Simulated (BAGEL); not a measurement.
# B3LYP/def2-SVP (density fitting with qzvpp-jkfit) run of CH6SeSi (SMILES C[Se][SiH3])

Aim: the energy change on altering one bond length of CH6SeSi at B3LYP/def2-SVP (density fitting with qzvpp-jkfit), from 2 runs. 

Program for the calculation: BAGEL 1.2.2.

1 further run of the same task is left out (set aside as unsound or not needed). Runs told in other sessions of the task aren't counted.

## (1) The molecule

CH6SeSi has 9 atoms, charge 0, and is taken as a singlet. As SMILES, `C[Se][SiH3]`. Geometry: relaxed at PBE0-D4/def2-TZVP.

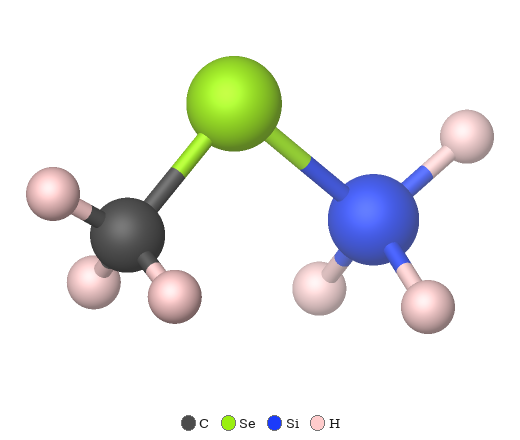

Viewed from a chosen angle; carbon dark grey, selenium green, silicon blue, hydrogen pink.

## (2) A single-point energy at B3LYP/def2-SVP (density fitting with qzvpp-jkfit)

The input, dft.json:

```json
{ "bagel": [

{
  "title": "molecule",
  "basis": "svp",
  "df_basis": "qzvpp-jkfit",
  "angstrom": true,
  "geometry": [
    { "atom": "C", "xyz": [   -0.668100,    0.984200,   -1.065900 ] },
    { "atom": "Se", "xyz": [    1.178300,    0.439400,   -0.707400 ] },
    { "atom": "Si", "xyz": [    0.707700,   -0.956900,    1.014600 ] },
    { "atom": "H", "xyz": [   -1.267600,    0.121600,   -1.350400 ] },
    { "atom": "H", "xyz": [   -0.625200,    1.687600,   -1.895400 ] },
    { "atom": "H", "xyz": [   -1.092900,    1.476200,   -0.193100 ] },
    { "atom": "H", "xyz": [    2.004900,   -1.515500,    1.468900 ] },
    { "atom": "H", "xyz": [   -0.196600,   -2.055300,    0.581100 ] },
    { "atom": "H", "xyz": [    0.048100,   -0.227500,    2.130400 ] }
  ]
},
{
  "title": "ks",
  "xc_func": "b3lyp"
},
{
  "title": "print",
  "file": "orbitals.molden",
  "orbitals": true
}

]}
```

Started as:

```
$ BAGEL_NUM_THREADS=1 BAGEL dft.json > dft.out
```

Standard output:

```text
* using 1 threads per process

  ===============================================================
  ===============================================================

  *** Geometry ***

  { "atom" : "C", "xyz" : [     -1.262526,      1.859868,     -2.014259 ] },
  { "atom" : "Se", "xyz" : [      2.226664,      0.830346,     -1.336792 ] },
  { "atom" : "Si", "xyz" : [      1.337359,     -1.808279,      1.917316 ] },
  { "atom" : "H", "xyz" : [     -2.395417,      0.229791,     -2.551886 ] },
  { "atom" : "H", "xyz" : [     -1.181457,      3.189102,     -3.581787 ] },
  { "atom" : "H", "xyz" : [     -2.065282,      2.789614,     -0.364906 ] },
  { "atom" : "H", "xyz" : [      3.788712,     -2.863880,      2.775819 ] },
  { "atom" : "H", "xyz" : [     -0.371520,     -3.883954,      1.098120 ] },
  { "atom" : "H", "xyz" : [      0.090896,     -0.429913,      4.025873 ] },

  Number of auxiliary basis functions:      577

  Since a DF basis is specified, we compute 2- and 3-index integrals:
    o Being stored without compression. Storage requirement is 0.041 GB

  Number of basis functions:       94
  Number of electrons      :       60

    * METHOD: MOLECULE                             0.59

  *** Kohn-Sham DFT ***

    * Removing 15223 points whose weight is below 1.00e-10
    * Grid points: 118931

  === Nuclear Repulsion ===
   254.3932996856

       - DIIS with orbital gradients will be used.

  === KS iteration (b3lyp / svp) ===
      0      -2642.58067099          0.08259442           0.82
      1      -2375.71463793          0.20025365           0.80
      2      -2557.49289206          0.10928452           0.80
      3      -2569.09269534          0.15147857           0.80
      4      -2722.25090711          0.09935760           0.81
      5      -2731.58502685          0.03952109           0.82
      6      -2731.91010735          0.02611997           0.81
      7      -2732.21531373          0.01491951           0.83
      8      -2732.37378523          0.00638046           0.81
      9      -2732.41492196          0.00081339           0.82
     10      -2732.41526098          0.00034419           0.82
     11      -2732.41533413          0.00007703           0.81
     12      -2732.41533600          0.00006711           0.81
     13      -2732.41533846          0.00000387           0.81
     14      -2732.41533847          0.00000103           0.81
     15      -2732.41533847          0.00000038           0.81
     16      -2732.41533847          0.00000009           0.81
     17      -2732.41533847          0.00000001           0.81
     18      -2732.41533847          0.00000000           0.81
    * SCF iteration converged.

    * Permanent dipole moment:
           (    0.492400,    -0.051987,    -0.014689) a.u.

    * METHOD: KS                                  16.40

    * METHOD: PRINT                                0.03

  ===============================================================
```

It took 17 s on 1 thread of Arm Neoverse N1, shared host; peak memory 0.56 GiB.

## (3) The distorted shape, same level

The input, job.json:

```json
{ "bagel" : [

{
  "title" : "molecule",
  "basis" : "svp",
  "df_basis" : "qzvpp-jkfit",
  "angstrom" : "true",
  "geometry" : [
    { "atom" : "C", "xyz" : [      -0.702421,       0.421464,      -0.402282 ] },
    { "atom" : "Se", "xyz" : [       1.143979,      -0.123336,      -0.043782 ] },
    { "atom" : "Si", "xyz" : [       0.673379,      -1.519636,       1.678218 ] },
    { "atom" : "H", "xyz" : [      -1.301921,      -0.441136,      -0.686782 ] },
    { "atom" : "H", "xyz" : [      -0.625200,       1.687600,      -1.895400 ] },
    { "atom" : "H", "xyz" : [      -1.127221,       0.913464,       0.470518 ] },
    { "atom" : "H", "xyz" : [       1.970579,      -2.078236,       2.132518 ] },
    { "atom" : "H", "xyz" : [      -0.230921,      -2.618036,       1.244718 ] },
    { "atom" : "H", "xyz" : [       0.013779,      -0.790236,       2.794018 ] }
  ]
},

{
  "title" : "ks",
  "xc_func" : "b3lyp"
},

{
  "title" : "print",
  "file" : "orbitals.molden",
  "orbitals" : "true"
}

]}
```

Started as:

```
$ BAGEL_NUM_THREADS=1 BAGEL job.json > job.out
```

Standard output:

```text
* using 1 threads per process

  ===============================================================
  ===============================================================

  *** Geometry ***

  { "atom" : "C", "xyz" : [     -1.327383,      0.796452,     -0.760203 ] },
  { "atom" : "Se", "xyz" : [      2.161807,     -0.233071,     -0.082736 ] },
  { "atom" : "Si", "xyz" : [      1.272502,     -2.871696,      3.171372 ] },
  { "atom" : "H", "xyz" : [     -2.460274,     -0.833626,     -1.297830 ] },
  { "atom" : "H", "xyz" : [     -1.181457,      3.189102,     -3.581787 ] },
  { "atom" : "H", "xyz" : [     -2.130139,      1.726197,      0.889150 ] },
  { "atom" : "H", "xyz" : [      3.723855,     -3.927297,      4.029875 ] },
  { "atom" : "H", "xyz" : [     -0.436377,     -4.947371,      2.352176 ] },
  { "atom" : "H", "xyz" : [      0.026039,     -1.493330,      5.279929 ] },

  Number of auxiliary basis functions:      577

  Since a DF basis is specified, we compute 2- and 3-index integrals:
    o Being stored without compression. Storage requirement is 0.041 GB

  Number of basis functions:       94
  Number of electrons      :       60

    * METHOD: MOLECULE                             0.61

  *** Kohn-Sham DFT ***

    * Removing 14385 points whose weight is below 1.00e-10
    * Grid points: 119769

  === Nuclear Repulsion ===
   251.0975771468

       - DIIS with orbital gradients will be used.

  === KS iteration (b3lyp / svp) ===
      0      -2643.22431642          0.08219194           0.84
      1      -2378.17685726          0.19284617           0.81
      2      -2557.91674135          0.10945519           0.81
      3      -2568.08670261          0.13277015           0.82
      4      -2714.90821830          0.12858207           0.82
      5      -2729.40221633          0.06888371           0.82
      6      -2725.17370434          0.07886632           0.83
      7      -2725.49578653          0.06672318           0.83
      8      -2723.82622302          0.12219353           0.82
      9      -2729.15507403          0.05535286           0.83
     10      -2732.15520129          0.01516664           0.84
     11      -2732.14292106          0.01162737           0.84
     12      -2732.26477802          0.00566968           0.83
     13      -2732.28892890          0.00174597           0.84
     14      -2732.29056494          0.00050971           0.82
     15      -2732.29072951          0.00017312           0.83
     16      -2732.29075487          0.00002293           0.83
     17      -2732.29075523          0.00000601           0.83
     18      -2732.29075525          0.00000129           0.82
     19      -2732.29075526          0.00000038           0.83
     20      -2732.29075526          0.00000020           0.84
     21      -2732.29075526          0.00000012           0.83
     22      -2732.29075526          0.00000001           0.82
     23      -2732.29075526          0.00000000           0.84
    * SCF iteration converged.

    * Permanent dipole moment:
           (    0.364361,     0.206971,    -0.298889) a.u.

    * METHOD: KS                                  20.83

    * METHOD: PRINT                                0.03

  ===============================================================
```

Run time: 22 s. Hardware: 1 thread of Arm Neoverse N1, shared host; peak memory 0.56 GiB.

## (4) What came out

At B3LYP/def2-SVP (density fitting with qzvpp-jkfit):

```
                                                         quantity           value
                                        first shape: total energy  -2732.41534 Eh
                                       first shape: dipole moment          1.26 D
                                         first shape: HOMO energy        -6.23 eV
                                         first shape: LUMO energy         0.04 eV
                                       first shape: HOMO–LUMO gap         6.26 eV
                                    distorted shape: total energy  -2732.29076 Eh
                                   distorted shape: dipole moment          1.31 D
                                     distorted shape: HOMO energy        -6.41 eV
                                     distorted shape: LUMO energy        -2.46 eV
                                   distorted shape: HOMO–LUMO gap         3.95 eV
energy change with the C1–H5 bond stretched from 1.088 to 1.959 Å        3.390 eV
```

**Reading.** One bond (distorted shape) is far stretched, which a spin-restricted single reference describes badly; a broken-symmetry solution may lie lower. With the C1–H5 bond stretched from 1.088 to 1.959 Å the energy rises by 3.39 eV (78 kcal/mol). The first shape isn't relaxed at this level, so the change isn't measured from a minimum. A restricted reference can't describe the breaking bond well at this length.
